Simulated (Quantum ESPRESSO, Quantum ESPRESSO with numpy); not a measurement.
# Carriers in InGa3P4 (ordered alloy, x = 0.75, cubic ordering, run in its primitive cell, cell built by hand), part 7 of 7

How do electrons and holes move in InGa3P4 (ordered alloy, x = 0.75, cubic ordering, run in its primitive cell, cell built by hand)? Find the band edges, their curvature and the transport coefficients against doping.

Quantum ESPRESSO 7.5; DFT PBEsol, scalar-relativistic, plane waves, GBRV ultrasoft pseudopotentials.

So far. Step 6 (Bands along a path): On this path the gap is direct, 1.19 eV, with the valence top at Γ and the conduction bottom at Γ. Step 7 (Curvature at the band edges): The refined gap is 1.186 eV, within a few meV of the value on the ground-state mesh. The valence top is threefold here, which spin–orbit coupling would split.

The structure was built from a prototype and need not be the compound's stable phase.

**8. Boltzmann transport at constant relaxation time (continued)**

Rigid bands, constant relaxation time; rows that the mesh does not resolve are left out; x, y and z agree. Transport, by row, the first 40 of 47 rows:

```csv
T (K),"doping (cm^-3, + holes)",mu - E_VBM (eV),S x (uV/K),sigma/tau x (1/(Ω m s)),kappa_e/tau x (W/(m K s)),S² sigma/tau x (W/(m K² s)),"R_H, B along z (cm³/C)",Lorenz number (1e-8 V²/K²),conductivity mass (m_e),minority/majority carriers,mean S with tau ~ 1/DOS (uV/K)
300,-1.00e21,1.656,-51.8,7.08e19,5.00e14,1.90e11,-0.00668,2.35,0.398,5.60e-30,-17.1
300,-3.00e20,1.542,-91.2,2.33e19,1.78e14,1.94e11,-0.0232,2.55,0.363,1.50e-27,-4.3
300,-1.00e20,1.463,-92.3,8.86e18,7.95e13,7.54e10,-0.0678,2.99,0.318,9.70e-26,21.2
300,-3.00e19,1.382,-88,3.48e18,3.18e13,2.69e10,-0.215,3.05,0.243,7.30e-24,31.8
300,-1.00e19,1.309,-87.7,1.59e18,1.26e13,1.22e10,-0.646,2.64,0.177,3.80e-22,-19
300,-1.00e18,1.198,-213.5,2.18e17,1.29e12,9.96e9,-6.42,1.97,0.129,2.70e-19,-139.4
300,-1.00e17,1.131,-401.7,2.28e16,1.28e11,3.69e9,-64,1.87,0.123,3.70e-17,-327.3
300,1.00e17,0.1524,754.3,5.80e15,3.17e10,3.30e9,71.6,1.82,0.486,3.80e-17,680.7
300,1.00e18,0.0928,556.1,5.80e16,3.16e11,1.79e10,7.15,1.82,0.486,3.80e-19,483.1
300,3.00e18,0.064,461.9,1.74e17,9.48e11,3.71e10,2.38,1.82,0.486,4.20e-20,390.2
300,1.00e19,0.0317,359.5,5.78e17,3.15e12,7.47e10,0.706,1.82,0.488,3.60e-21,292.4
300,3.00e19,1.00e-4,268.1,1.73e18,9.45e12,1.24e11,0.23,1.83,0.49,3.50e-22,211.9
300,1.00e20,-0.0423,172,5.71e18,3.28e13,1.69e11,0.0654,1.92,0.493,2.00e-23,135.2
300,3.00e20,-0.1031,98.2,1.70e19,1.11e14,1.63e11,0.0201,2.19,0.499,6.50e-25,66.4
300,1.00e21,-0.228,48.9,5.56e19,3.84e14,1.33e11,0.00564,2.3,0.507,1.60e-27,36.6
600,-1.00e21,1.64,-101.7,6.84e19,9.38e14,7.07e11,-0.00664,2.29,0.412,2.10e-15,-31.4
600,-3.00e20,1.512,-154,2.27e19,3.51e14,5.39e11,-0.0229,2.57,0.372,8.30e-14,7
600,-1.00e20,1.42,-184.8,8.52e18,1.67e14,2.91e11,-0.0695,3.27,0.331,1.50e-12,22
600,-3.00e19,1.329,-203.8,3.11e18,7.23e13,1.29e11,-0.237,3.87,0.271,2.80e-11,-20.3
600,-1.00e19,1.253,-233.1,1.25e18,2.91e13,6.80e10,-0.727,3.88,0.225,3.70e-10,-85.2
600,-3.00e18,1.178,-299.2,4.25e17,9.36e12,3.81e10,-2.43,3.67,0.199,5.30e-9,-169.4
600,-1.00e18,1.117,-380.7,1.49e17,3.17e12,2.15e10,-7.29,3.56,0.19,5.20e-8,-253.2
600,-1.00e17,0.9951,-572.7,1.52e16,3.20e11,4.99e9,-72.9,3.5,0.185,5.50e-6,-440.7
600,1.00e17,0.3685,842.6,5.67e15,6.23e10,4.02e9,62.8,1.83,0.497,5.50e-6,789
600,1.00e18,0.2493,644.3,5.66e16,6.20e11,2.35e10,6.28,1.82,0.497,5.50e-8,592
600,3.00e18,0.1923,549.7,1.70e17,1.86e12,5.14e10,2.09,1.83,0.497,6.10e-9,497.7
600,1.00e19,0.1292,446.3,5.66e17,6.22e12,1.13e11,0.626,1.83,0.498,5.40e-10,394.9
600,3.00e19,0.07,352.7,1.70e18,1.88e13,2.11e11,0.207,1.84,0.498,5.70e-11,302.9
600,1.00e20,-7.00e-4,252.3,5.64e18,6.37e13,3.59e11,0.061,1.88,0.5,4.30e-12,206.6
600,3.00e20,-0.0813,167.2,1.68e19,2.00e14,4.70e11,0.0196,1.98,0.503,3.00e-13,127.2
600,1.00e21,-0.2197,90.3,5.50e19,7.05e14,4.48e11,0.00547,2.14,0.513,6.30e-15,63.1
900,-1.00e21,1.615,-141.5,6.64e19,1.30e15,1.33e12,-0.00651,2.18,0.424,2.20e-10,-35
900,-3.00e20,1.468,-206.2,2.18e19,4.90e14,9.26e11,-0.0227,2.5,0.388,4.90e-9,-3.9
900,-1.00e20,1.357,-259.4,7.95e18,2.20e14,5.35e11,-0.0706,3.07,0.354,6.10e-8,-25.7
900,-3.00e19,1.248,-317.8,2.66e18,8.75e13,2.69e11,-0.247,3.65,0.318,8.30e-7,-92.1
900,-1.00e19,1.156,-384.7,9.54e17,3.37e13,1.41e11,-0.765,3.93,0.296,8.20e-6,-169.2
900,-3.00e18,1.059,-474.5,2.97e17,1.09e13,6.69e10,-2.59,4.06,0.284,9.60e-5,-265.5
900,-1.00e18,0.9726,-563.7,1.00e17,3.83e12,3.19e10,-7.79,4.24,0.281,8.70e-4,-356.9
900,-1.00e17,0.7995,-679.8,1.14e16,1.77e12,5.25e9,-65.5,17.3,-,0.075,-537.4
900,1.00e17,0.5988,664.3,6.85e15,2.39e12,3.02e9,28.2,38.9,-,0.075,-365.5
```

Mean of the diagonal. The Seebeck coefficient by p-type doping:

```csv
p-type doping (cm^-3),300 K (μV/K),600 K (μV/K),900 K (μV/K)
1.0e17,754,843,664
1.0e18,556,644,694
3.0e18,462,550,602
1.0e19,360,446,498
3.0e19,268,353,404
1.0e20,172,252,303
3.0e20,98.2,167,213
1.0e21,48.9,90.3,127
```

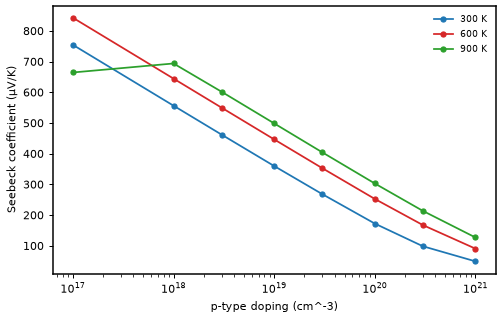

Seebeck coefficient, plotted against p-type doping.

The density of states has structure finer than the step of the table below, so its rows give means over 0.2 eV, whole bins alone (the curve runs from -1.5 to 2.68 eV). Peaks (eV: height): -1.42: 5.90, -0.96: 6.22, 2.60: 6.79.

The density of states by energy, zero at the valence-band maximum; means over each step:

```csv
energy (eV),density of states (states/eV/cell)
-1.4,4.93
-1.2,3.96
-1.0,4.77
-0.8,3.50
-0.6,2.25
-0.4,1.65
-0.2,1.06
0.0,0.223
0.2,0
0.4,0
0.6,0
0.8,0
1.0,0
1.2,0.00615
1.4,0.108
1.6,1.04
1.8,2.35
2.0,2.93
2.2,3.94
2.4,4.93
```

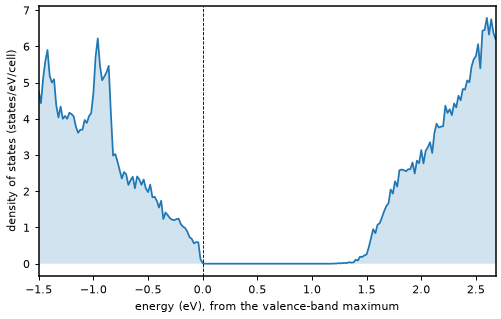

Density of states against energy.

The hot, lightly doped rows show conduction by both carriers. Its onset is set by the gap, which a semilocal level does not get right.

Settings: bands on 10×10×10 points, 416 star functions (5 a point), sums on 70×70×70; no shift of the gap.

The thermal density-of-states mass of electrons, 0.11 mₑ, agrees with 0.12 mₑ from the curvature and the valley count.

**9. What came out**

```
gap                                                      : 1.186 eV, direct
valence-band maximum                                     : Γ
conduction-band minimum                                  : Γ
electron masses (mₑ)                                     : 0.122, 0.122, 0.122
hole masses along [100], from the top branch down (mₑ)   : 0.444, 0.444, 0.0944
hole masses along [111], from the top branch down (mₑ)   : 1.05, 1.05, 0.0758
Seebeck coefficient at 300 K, n-type 1e19 cm⁻³ (x, y, z) : -88, -88, -88 µV/K
Seebeck coefficient at 300 K, p-type 1e19 cm⁻³ (x, y, z) : 360, 360, 360 µV/K
```

InGa3P4 (ordered alloy, x = 0.75, cubic ordering, run in its primitive cell, cell built by hand) has a direct gap of 1.19 eV at this level, from Γ to Γ, with conductivity masses of 0.12 mₑ (from the curvature) for electrons and 0.49 mₑ (thermal average) for holes. The conduction valley is nearly isotropic. A second conduction valley lies only 0.196 eV higher and fills at high doping or temperature. The valence top is 3-fold degenerate, so holes have several branches whose masses depend on direction. Spin–orbit coupling, left out here, would split a branch off, which lowers the hole density of states and the p-type Seebeck coefficient. At 1e20 cm⁻³ and 300 K the power factor over τ is larger for holes, by a factor of 2.2; equal relaxation times are assumed, which favours heavy bands. In a two-band k·p picture mₑ/m* = 1 + E_P/E_g, which gives a Kane energy of 9 eV: the mass scales with the gap, so a level that opens the gap makes the electrons heavier. Between 1e17 and 1e18 cm⁻³ the Seebeck coefficient of holes falls by 198 µV/K, the (k/e) ln 10 = 198 µV/K a decade of a non-degenerate gas. Semilocal functionals usually give gaps that are too small, and light masses that are too light along with them. Spin–orbit coupling is left out, which can shift and split bands of the heavier elements. One small ordered cell stands for the alloy; a random alloy has other splittings and another bowing.

Measured cost of this study's runs, whether or not they are used above (Quantum ESPRESSO's pw.x, PBEsol, InGa3P4, 8 atoms, cutoff 45 Ry), all on 4 MPI ranks of Intel Xeon Platinum 8488C (Sapphire Rapids), shared host:

| run | k-mesh | dense mesh | runs | wall time |
| --- | --- | --- | --- | --- |
| SCF | 4×4×4 | – | 2 | 42 to 43 s each |
| cell relaxation | 4×4×4 | – | 1 | 4.4 min |
| states at fixed density | 10×10×10 | 10×10×10 | 1 | 91 s |
| bands at fixed density | – | – | 2 | 1.9 to 7.3 min each |

Each time is that of one step. Some steps read the files of earlier runs, which need not all be listed here.

[Launcher and loader lines and one remark on files are left out of these logs.]

[Logs are printed without paths, hosts, clocks, repeated set-up lines and the standing remarks that a program may print on its own settings, such as how far it seeks lower states.]

[Hosts, paths, dates, database ids (printed as entryN), source tags and the programs' standing remarks are cut or masked in the printed files.]
